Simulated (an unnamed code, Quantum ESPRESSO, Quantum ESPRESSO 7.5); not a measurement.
# Ballistic transmission: 5 layers of MgO(001) between Pt(100) leads

Wanted: the transmission near the Fermi level and the conductance of this junction: 5 layers of MgO(001) between Pt(100) leads.

Calculated with Quantum ESPRESSO 7.5; plane-wave DFT, PBE, GBRV ultrasoft pseudopotentials (cross-check by the unnamed code with PAW datasets).

**1. The structure**

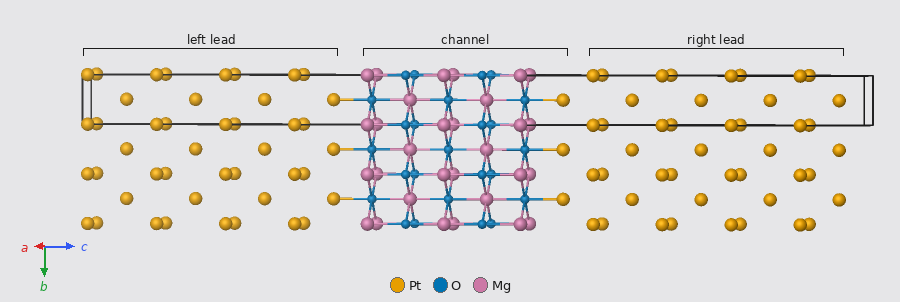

Start, viewed from the side, with the c axis across the page; platinum orange, oxygen blue, magnesium pink. 1×3×1 cells are drawn. Some periodic images of atoms are drawn too.

The cell holds 27 atoms: 17 Pt, 5 O and 5 Mg. Cell: a = 2.807 Å, b = 2.807 Å, c = 44.960 Å, α = 90.0°, β = 90.0°, γ = 90.0°. It derives from MgO. Regions: left lead, 8 atoms (8 Pt); channel, 11 atoms (5 O, 5 Mg and 1 Pt); right lead, 8 atoms (8 Pt). The structure is stacked along c, and the current runs across the ab planes.

**2. Self-consistent run**

One periodic cell holds a stretch of lead, the junction and more lead; the atoms stay as built.

scf.in reads:

```
&control
  prefix = 'scf'
  outdir = './out'
  pseudo_dir = './pseudo'
  calculation = 'scf'
  tprnfor = .true.
/
&system
  ibrav = 0
  nat = 27
  ntyp = 3
  ecutwfc = 40
  ecutrho = 200
  occupations = 'smearing'
  smearing = 'mv'
  degauss = 0.01
/
&electrons
  conv_thr = 1e-07
  mixing_beta = 0.25
  electron_maxstep = 120
  mixing_mode = 'local-TF'
/
ATOMIC_SPECIES
  Pt  195.0840  pt_pbe_v1.4.uspp.F.UPF
  O   15.9990  o_pbe_v1.2.uspp.F.UPF
  Mg  24.3050  mg_pbe_v1.4.uspp.F.UPF
CELL_PARAMETERS angstrom
  2.80721392131059 0.00000000000000 0.00000000000000
  0.00000000000000 2.80721392131059 0.00000000000000
  0.00000000000000 0.00000000000000 44.96000000000000
ATOMIC_POSITIONS crystal
  Pt  0.000000000000 0.000000000000 0.000000000000
  Pt  0.500000000000 0.500000000000 0.044150355872
  Pt  0.000000000000 0.000000000000 0.088300711744
  Pt  0.500000000000 0.500000000000 0.132451067616
  Pt  0.000000000000 0.000000000000 0.176601423488
  Pt  0.500000000000 0.500000000000 0.220751779359
  Pt  0.000000000000 0.000000000000 0.264902135231
  Pt  0.500000000000 0.500000000000 0.309052491103
  O   0.500000000000 0.500000000000 0.357984875445
  Mg  0.000000000000 0.000000000000 0.357984875445
  O   0.000000000000 0.000000000000 0.406917259786
  Mg  0.500000000000 0.500000000000 0.406917259786
  O   0.500000000000 0.500000000000 0.455849644128
  Mg  0.000000000000 0.000000000000 0.455849644128
  O   0.000000000000 0.000000000000 0.504782028470
  Mg  0.500000000000 0.500000000000 0.504782028470
  O   0.500000000000 0.500000000000 0.553714412811
  Mg  0.000000000000 0.000000000000 0.553714412811
  Pt  0.500000000000 0.500000000000 0.602646797153
  Pt  0.000000000000 0.000000000000 0.646797153025
  Pt  0.500000000000 0.500000000000 0.690947508897
  Pt  0.000000000000 0.000000000000 0.735097864769
  Pt  0.500000000000 0.500000000000 0.779248220641
  Pt  0.000000000000 0.000000000000 0.823398576512
  Pt  0.500000000000 0.500000000000 0.867548932384
  Pt  0.000000000000 0.000000000000 0.911699288256
  Pt  0.500000000000 0.500000000000 0.955849644128
K_POINTS automatic
  8 8 1 0 0 0
```

The run is started by

```
> OMP_NUM_THREADS=1 mpirun -n 4 pw.x -nk 4 -in scf.in > scf.out
```

Log:

```text
Program PWSCF v.7.5 starts
[citation notice left out]

     Parallel version (MPI & OpenMP), running on       4 processor cores
     Number of MPI processes:                 4
     Threads/MPI process:                     1

     MPI processes distributed on     1 nodes
[...]
Current dimensions of program PWSCF are:
     Max number of different atomic species (ntypx) = 10
     Max number of k-points (npk) =  40000
     Max angular momentum in pseudopotentials (lmaxx) =  4
     Message from routine setup:
     using ibrav=0 with symmetry is DISCOURAGED, use correct ibrav instead

     K-points division:     npool     =       4
     Subspace diagonalization in iterative solution of the eigenvalue problem:
     a serial algorithm will be used

     G-vector sticks info
     --------------------
     sticks:   dense  smooth     PW     G-vecs:    dense   smooth      PW
     Sum         437     357    113               113891    81811   14753

     Using Slab Decomposition

     bravais-lattice index     =            0
     lattice parameter (alat)  =       5.3049  a.u.
     unit-cell volume          =    2390.9689 (a.u.)^3
     number of atoms/cell      =           27
     number of atomic types    =            3
     number of electrons       =       352.00
     number of Kohn-Sham states=          211
     kinetic-energy cutoff     =      40.0000  Ry
     charge density cutoff     =     200.0000  Ry
     scf convergence threshold =      1.0E-07
     mixing beta               =       0.2500
     number of iterations used =            8  local-TF  mixing
     Exchange-correlation=  SLA  PW   PBX  PBC
                           (   1   4   3   4   0   0   0)

     celldm(1)=   5.304865  celldm(2)=   0.000000  celldm(3)=   0.000000
     celldm(4)=   0.000000  celldm(5)=   0.000000  celldm(6)=   0.000000

     crystal axes: (cart. coord. in units of alat)
               a(1) = (   1.000000   0.000000   0.000000 )
               a(2) = (   0.000000   1.000000   0.000000 )
               a(3) = (   0.000000   0.000000  16.015880 )

     reciprocal axes: (cart. coord. in units 2 pi/alat)
               b(1) = (  1.000000  0.000000  0.000000 )
               b(2) = (  0.000000  1.000000  0.000000 )
               b(3) = (  0.000000  0.000000  0.062438 )

     PseudoPot. # 1 for Pt read from file:
     ./pseudo/pt_pbe_v1.4.uspp.F.UPF
     Pseudo is Ultrasoft + core correction, Zval = 16.0
     Generated by new atomic code, or converted to UPF format
     Using radial grid of  985 points,  6 beta functions with:
                l(1) =   0
                l(2) =   0
                l(3) =   1
                l(4) =   1
                l(5) =   2
                l(6) =   2
     Q(r) pseudized with  8 coefficients,  rinner =    1.300   1.300   1.300
                                                       1.300   1.300

     PseudoPot. # 2 for O  read from file:
     ./pseudo/o_pbe_v1.2.uspp.F.UPF
     Pseudo is Ultrasoft + core correction, Zval =  6.0
     Generated by new atomic code, or converted to UPF format
     Using radial grid of  737 points,  5 beta functions with:
                l(1) =   0
                l(2) =   0
                l(3) =   1
                l(4) =   1
                l(5) =   2
     Q(r) pseudized with  8 coefficients,  rinner =    0.900   0.900   0.900
                                                       0.900   0.900

     PseudoPot. # 3 for Mg read from file:
     ./pseudo/mg_pbe_v1.4.uspp.F.UPF
     Pseudo is Ultrasoft, Zval = 10.0
     Generated by new atomic code, or converted to UPF format
     Using radial grid of  821 points,  7 beta functions with:
                l(1) =   0
                l(2) =   0
                l(3) =   0
                l(4) =   1
                l(5) =   1
                l(6) =   2
                l(7) =   2
     Q(r) pseudized with  8 coefficients,  rinner =    1.200   1.200   1.200
                                                       1.200   1.200

     atomic species   valence    mass     pseudopotential
     Pt               16.00   195.08400     Pt( 1.00)
     O                 6.00    15.99900     O ( 1.00)
     Mg               10.00    24.30500     Mg( 1.00)

      8 Sym. Ops. (no inversion) found

   Cartesian axes

     site n.     atom                  positions (alat units)
         1        Pt     tau(   1) = (   0.0000000   0.0000000   0.0000000  )
         2        Pt     tau(   2) = (   0.5000000   0.5000000   0.7071068  )
         3        Pt     tau(   3) = (   0.0000000   0.0000000   1.4142136  )
         4        Pt     tau(   4) = (   0.5000000   0.5000000   2.1213203  )
         5        Pt     tau(   5) = (   0.0000000   0.0000000   2.8284271  )
         6        Pt     tau(   6) = (   0.5000000   0.5000000   3.5355339  )
         7        Pt     tau(   7) = (   0.0000000   0.0000000   4.2426407  )
         8        Pt     tau(   8) = (   0.5000000   0.5000000   4.9497475  )
         9        O      tau(   9) = (   0.5000000   0.5000000   5.7334426  )
        10        Mg     tau(  10) = (   0.0000000   0.0000000   5.7334426  )
        11        O      tau(  11) = (   0.0000000   0.0000000   6.5171378  )
        12        Mg     tau(  12) = (   0.5000000   0.5000000   6.5171378  )
        13        O      tau(  13) = (   0.5000000   0.5000000   7.3008330  )
        14        Mg     tau(  14) = (   0.0000000   0.0000000   7.3008330  )
        15        O      tau(  15) = (   0.0000000   0.0000000   8.0845282  )
        16        Mg     tau(  16) = (   0.5000000   0.5000000   8.0845282  )
        17        O      tau(  17) = (   0.5000000   0.5000000   8.8682233  )
        18        Mg     tau(  18) = (   0.0000000   0.0000000   8.8682233  )
        19        Pt     tau(  19) = (   0.5000000   0.5000000   9.6519185  )
        20        Pt     tau(  20) = (   0.0000000   0.0000000  10.3590253  )
        21        Pt     tau(  21) = (   0.5000000   0.5000000  11.0661321  )
        22        Pt     tau(  22) = (   0.0000000   0.0000000  11.7732389  )
        23        Pt     tau(  23) = (   0.5000000   0.5000000  12.4803456  )
        24        Pt     tau(  24) = (   0.0000000   0.0000000  13.1874524  )
        25        Pt     tau(  25) = (   0.5000000   0.5000000  13.8945592  )
        26        Pt     tau(  26) = (   0.0000000   0.0000000  14.6016660  )
        27        Pt     tau(  27) = (   0.5000000   0.5000000  15.3087728  )

     number of k points=    15  Marzari-Vanderbilt smearing, width (Ry)=  0.0100
                       cart. coord. in units 2pi/alat
[...]
15.8888  15.9183  15.9536  15.9618  16.1030  16.1423  16.1585  16.2181
    16.3399  16.3550  16.3766  16.5384  16.5849  16.6059  16.6433  16.7809
    16.8201  16.8461  16.9734  16.9910  17.0357  17.0591  17.2046  17.2225
    17.2831  17.5372  17.8065  18.0643  18.3014  18.3093  18.5009  18.5381
    18.6710  18.6884  18.7146  18.7540  18.8267  18.8660  18.8958  18.9224
    18.9902  19.0344  19.0351  19.0498  19.1220  19.1236  19.1279  19.1427
    19.4212  20.0656  20.8165  21.6157  22.3838  22.7171  22.8118  22.9036
    22.9327  23.5347  23.6424  24.1223  24.4884  24.6498  24.6896  25.1367
    25.3406  25.4507  25.7820  26.0295  26.4764  26.6710  26.7597  27.2009
    27.5854  27.7931  27.9568

          k = 0.0000-0.5000 0.0000 ( 10210 PWs)   bands (ev):

   -56.4785 -56.4782 -56.4719 -56.2531 -56.2530 -33.8021 -33.7996 -33.7994
   -33.7950 -33.7853 -33.7847 -33.7607 -33.7555 -33.7369 -33.7274 -33.7097
   -33.6980 -33.6904 -33.6574 -33.6544 -33.5697 -33.5652 -33.5565 -33.5478
   -33.5347 -33.5344 -33.5138 -33.5117 -33.5018 -33.4969 -33.4901 -33.4803
   -33.4803 -33.4711 -33.4711 -33.4695 -33.4674 -33.4579 -33.4573 -33.4553
   -33.4460 -33.4460 -33.4447 -33.4447 -33.4397 -33.4397 -33.4386 -33.4385
   -33.3866 -33.3866 -33.3520 -33.3520 -33.3286 -33.3286 -33.1878 -33.1878
   -23.3389 -23.3384 -23.3208 -23.3050 -23.2812 -23.2765 -23.2156 -23.2154
   -23.2103 -23.0921 -23.0920 -23.0691 -23.0689 -22.9904 -22.9903  -0.6425
    -0.6329  -0.6106  -0.5913  -0.5818  10.6890  10.7041  10.9725  11.1018
    11.3224  12.1629  12.1631  12.2323  12.2432  12.3616  12.3741  12.4642
    12.5667  12.6861  12.6995  12.7800  12.9752  13.0283  13.1349  13.2434
    13.4134  13.4700  13.6686  13.8351  13.9514  14.2340  14.2424  14.7939
    14.7939  14.7963  14.8453  14.8935  14.8962  14.8976  14.9816  15.0325
    15.0752  15.1273  15.1338  15.1355  15.1944  15.2314  15.2337  15.2528
    15.3303  15.3581  15.3834  15.3842  15.4387  15.4418  15.4489  15.4804
    15.4804  15.4941  15.5488  15.5490  15.5851  15.6596  15.6652  15.8188
    15.8324  15.8894  15.8980  16.0115  16.0261  16.2287  16.2322  16.2959
    16.3402  16.4347  16.4586  16.6085  16.7064  16.7649  16.7660  16.8411
    17.2920  17.3622  17.5063  17.5788  17.6710  17.8348  17.8383  17.9038
    17.9097  18.1228  18.1787  18.3861  18.4066  18.4388  18.4397  18.6540
    18.6733  18.8079  18.8485  18.8561  18.9960  18.9965  19.0862  19.0868
    19.1524  19.4844  19.5277  19.8973  19.9489  20.2388  20.2961  20.5016
    20.5432  20.6799  20.7050  20.7834  20.7946  20.8405  20.8465  20.8688
    20.8695  23.3535  23.4473  24.2963  24.5752  24.7403  24.8011  24.9689
    25.0841  25.2710  25.3820  25.6362  25.9409  25.9944  26.5722  26.7322
    26.7554  27.3286  27.5810

          k = 0.1250 0.1250 0.0000 ( 10299 PWs)   bands (ev):

   -56.4849 -56.4831 -56.4749 -56.2579 -56.2577 -33.7596 -33.7591 -33.7475
   -33.7253 -33.7093 -33.6863 -33.6596 -33.6305 -33.6027 -33.5811 -33.5805
   -33.5772 -33.5709 -33.5541 -33.5537 -33.5429 -33.5397 -33.5384 -33.5325
   -33.5285 -33.5214 -33.5129 -33.5071 -33.5065 -33.4963 -33.4877 -33.4852
   -33.4817 -33.4706 -33.4621 -33.4615 -33.4502 -33.4445 -33.4360 -33.4331
   -33.4197 -33.4161 -33.4121 -33.4104 -33.4098 -33.4052 -33.3894 -33.3894
   -33.3746 -33.3746 -33.3382 -33.3382 -33.2234 -33.2234 -33.2222 -33.2222
   -23.3338 -23.3142 -23.2818 -23.2460 -23.2437 -23.2381 -23.2371 -23.2301
   -23.2247 -23.0744 -23.0742 -23.0150 -23.0149 -23.0125 -23.0124  -1.7514
    -1.5188  -1.1972  -0.8546  -0.5888  10.1051  10.2112  10.3847  10.6129
    10.8715  11.0975  11.4014  11.4751  11.9360  11.9549  12.4938  12.5369
    12.9764  13.0017  13.0278  13.0357  13.1109  13.2045  13.2537  13.2621
    13.3592  13.4034  13.4437  13.4769  13.5847  13.7124  13.8141  13.8520
    13.9886  13.9904  14.0037  14.0594  14.1706  14.2599  14.3232  14.3486
    14.4057  14.5068  14.6305  14.6751  14.8233  14.8340  14.9339  14.9709
    14.9971  15.0235  15.0280  15.1627  15.4460  15.4462  15.6185  15.6278
    15.7295  15.7315  15.8218  15.8261  15.9138  15.9168  15.9179  15.9275
    15.9339  15.9500  15.9624  16.0132  16.0993  16.1445  16.3175  16.3361
    16.5584  16.5713  16.7683  16.8434  16.8779  16.9052  16.9533  16.9971
    17.0230  17.0379  17.0499  17.0978  17.1001  17.1457  17.1989  17.3869
    17.4763  17.5993  17.7420  17.7533  17.7694  17.8260  17.8687  17.9177
    18.0746  18.0977  18.1858  18.2497  18.2637  18.3104  18.3296  18.3719
    18.4868  18.5375  18.6794  18.8626  18.9258  19.1330  19.2034  19.3487
    19.4890  19.5224  19.8764  20.3083  20.7839  21.3686  21.8905  22.5611
    22.7705  23.4301  23.5771  24.5748  25.9269  26.7504  26.7752  26.9264
    27.2807  27.5935  27.6072  28.0587  28.3547  28.4873  28.9504  29.3101
    29.3904  29.6360  29.7751

[...]
the Fermi energy is    19.0763 ev

!    total energy              =   -4370.92454546 Ry
     estimated scf accuracy    <       0.00000007 Ry
     smearing contrib. (-TS)   =      -0.00072204 Ry
     internal energy E=F+TS    =   -4370.92382341 Ry

     The total energy is F=E-TS. E is the sum of the following terms:
     one-electron contribution =   -1160.27376513 Ry
     hartree contribution      =     842.28983156 Ry
     xc contribution           =   -1090.07227689 Ry
     ewald contribution        =   -2962.86761295 Ry

     convergence has been achieved in  41 iterations

     negative rho (up, down):  3.085E+00 0.000E+00

     Forces acting on atoms (cartesian axes, Ry/au):

     atom    1 type  1   force =     0.00000000    0.00000000   -0.00059578
     atom    2 type  1   force =     0.00000000    0.00000000   -0.00047684
     atom    3 type  1   force =     0.00000000    0.00000000    0.00030195
     atom    4 type  1   force =     0.00000000    0.00000000    0.00077238
     atom    5 type  1   force =     0.00000000    0.00000000    0.00098517
     atom    6 type  1   force =     0.00000000    0.00000000    0.00219443
     atom    7 type  1   force =     0.00000000    0.00000000   -0.01906456
     atom    8 type  1   force =     0.00000000    0.00000000   -0.03788402
     atom    9 type  2   force =     0.00000000    0.00000000    0.07580988
     atom   10 type  3   force =     0.00000000    0.00000000   -0.03706659
     atom   11 type  2   force =     0.00000000    0.00000000    0.00108230
     atom   12 type  3   force =     0.00000000    0.00000000    0.00068646
     atom   13 type  2   force =     0.00000000    0.00000000   -0.00003156
     atom   14 type  3   force =     0.00000000    0.00000000    0.00002322
     atom   15 type  2   force =     0.00000000    0.00000000   -0.00109389
     atom   16 type  3   force =     0.00000000    0.00000000   -0.00068085
     atom   17 type  2   force =     0.00000000    0.00000000   -0.07577898
     atom   18 type  3   force =     0.00000000    0.00000000    0.03701055
     atom   19 type  1   force =     0.00000000    0.00000000    0.03788269
     atom   20 type  1   force =     0.00000000    0.00000000    0.01907038
     atom   21 type  1   force =     0.00000000    0.00000000   -0.00219037
     atom   22 type  1   force =     0.00000000    0.00000000   -0.00098302
     atom   23 type  1   force =     0.00000000    0.00000000   -0.00076855
     atom   24 type  1   force =     0.00000000    0.00000000   -0.00029574
     atom   25 type  1   force =     0.00000000    0.00000000    0.00048488
     atom   26 type  1   force =     0.00000000    0.00000000    0.00060364
     atom   27 type  1   force =     0.00000000    0.00000000    0.00000282

     Total force =     0.133597     Total SCF correction =     0.001692

[...]
=------------------------------------------------------------------------------=
   JOB DONE.
=------------------------------------------------------------------------------=
```

It took 21 min on 4 MPI ranks of Arm Neoverse V2, shared host; peak memory 2.1 GiB; 84 min of CPU time.

Numbers from this step:

```
free energy  : -59469.4580 eV
Fermi energy : 19.08 eV
```

The program's own clock; routines nest. Time by routine:

```tsv
routine	wall time (s)	calls
PWSCF	1258	1
electrons	1240	1
c_bands	1104	41
cegterg	1045	164
h_psi	485.4	765
fftw	262.3	194366
vloc_psi	238	765
calbec	178.3	945
add_vuspsi	122	765
s_psi	121.8	765
h_psi:calbec	121.2	765
sum_band	118	41
cdiaghg	42.92	761
init_run	11.18	1
```

The run needed 41 iterations to bring the estimated error under 1e-07 Ry; the largest force on any atom, held or free, is 1.95 eV/Å.

(Part 1 of 4 ends here.)

[Logs are printed without paths, hosts, clocks, repeated set-up lines and the standing remarks that a program may print on its own settings, such as how far it seeks lower states.]

[Hosts, paths, dates, database ids (printed as entryN), source tags and the programs' standing remarks are cut or masked in the printed files.]

[Maps of the electrostatic potential energy from the unnamed code leave out the sawtooth potential of an applied field or a dipole correction, so their vacuum need not be flat; planar profiles and work functions include it.]
